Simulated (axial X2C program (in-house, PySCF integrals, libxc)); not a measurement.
**Run report: ReB⁻, relativistic diatomic calculation**

- system: ReB⁻, single determinant with Ω = 3/2.
- method: PBE, two-component X2C with atomic mean-field Coulomb and Gaunt terms, Re dyall-acv3z, B dyall-av3z (cores contracted) (axial X2C program (in-house, PySCF integrals, libxc))

Input:
```
{"zs": [75, 5], "q": -1, "bas": ["dyall-acv3z", "dyall-av3z"], "levels": ["PBE0", "HF", "PBE"], "cc": true, "r0": 2.16, "thr": -2.0, "nmax": 90, "npts": 10, "nst": 2, "ntry": 6}
```

The line is the task of a batch: nuclear charges, charge, bases, the levels to run, a first guess of the distance and further settings. This report covers PBE with spin-orbit coupling. The log is that of the reference distance 1.946 Å.

Hardware: 1 thread of Intel Xeon (Granite Rapids), 96 GiB of memory available, shared host.

Launched within a batch (the task file carries these settings):
```bash
python <driver script> task.json out
```

Output:
```
two-component X2C + atomic mean field  PBE
basis functions 252  fitting functions 1248  grid points 5079
iter        total energy     max residual
   1     -16717.906131185     3.02e-01
   2     -16717.909254955     1.66e-02
   3     -16717.851044300     4.88e-02
   4     -16717.881172412     4.59e-02
   5     -16717.912460888     3.24e-03
   6     -16717.912685186     2.40e-03
   7     -16717.912981829     1.00e-03
   8     -16717.913030274     8.37e-04
   9     -16717.913058864     1.28e-04
  10     -16717.913065611     3.36e-04
  11     -16717.913069828     6.25e-05
  12     -16717.913070172     2.71e-05
  13     -16717.913070205     2.91e-06
  14     -16717.913070206     3.20e-07
converged
one-electron -23135.30397410  Coulomb 6670.90882165  exact exchange 0.00000000  xc functional -340.80038675  nuclear repulsion 101.97402574  atomic mean-field constant -14.69155674
```

The points of the curve:

| R (Å) | E (hartree) | dipole (D; origin at the first atom, positive when the second is positive) | highest filled (eV) | lowest empty (eV) |
| --- | --- | --- | --- | --- |
| 1.829 | −16717.913622 | −4.88 | 0.83 | 1.07 |
| 1.888 | −16717.914621 | −4.59 | 0.74 | 1.10 |
| 1.946 | −16717.913070 | −4.63 | 0.67 | 1.16 |
| 2.014 | −16717.908687 | −4.80 | 0.61 | 1.22 |
| 2.082 | −16717.902296 | −5.02 | 0.71 | 1.27 |

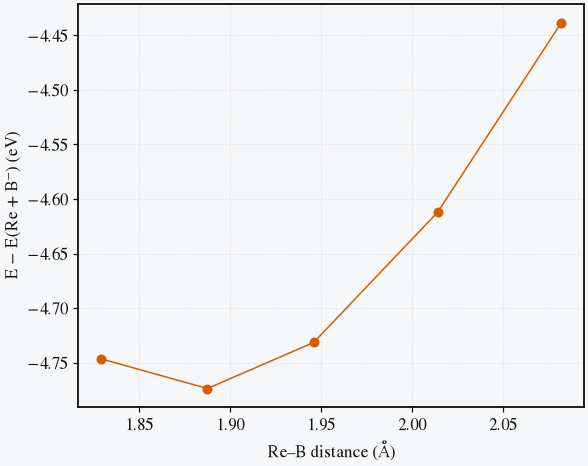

*Energy at 5 bond lengths, for one set of occupations held fixed; the line joins the points.*

The lowest point is at 1.89 Å; the points are too few or too rough near it for spectroscopic constants. The lowest point lies 4.77 eV below Re + B⁻.

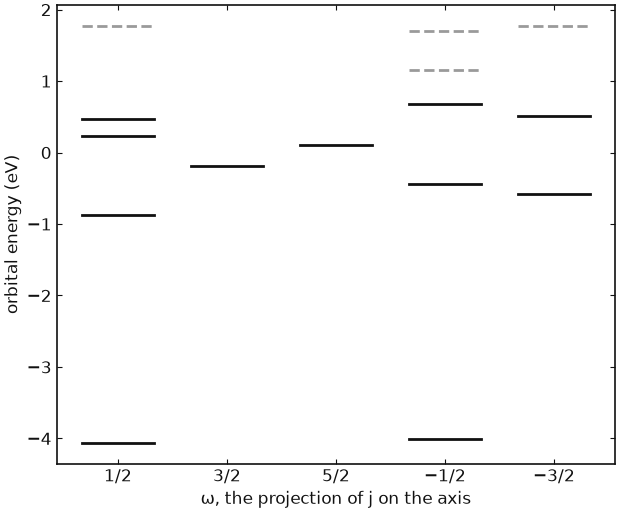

*Orbital energies near the frontier at 1.95 Å, filled (solid) and empty (dashed).*

The highest filled spinor (−1/2; 41 % B p, 26 % Re p) lies at 0.67 eV, the lowest empty one (−1/2; 44 % Re d, 31 % Re s) at 1.16 eV. A filled level above zero is held only by the finite basis .

Summary:

```
 quantity                                      value
  outcome  converged; a filled level lies above zero
wall time                                      3.5 s
```

Notes:

The highest filled level (PBE, up to 0.83 eV) lies above zero. That is common for anions, where the functional's self-interaction leaves the outer electrons unbound; only the finite basis holds them, so such levels depend on it. To bear in mind: 5 of the 10 points asked for were kept.
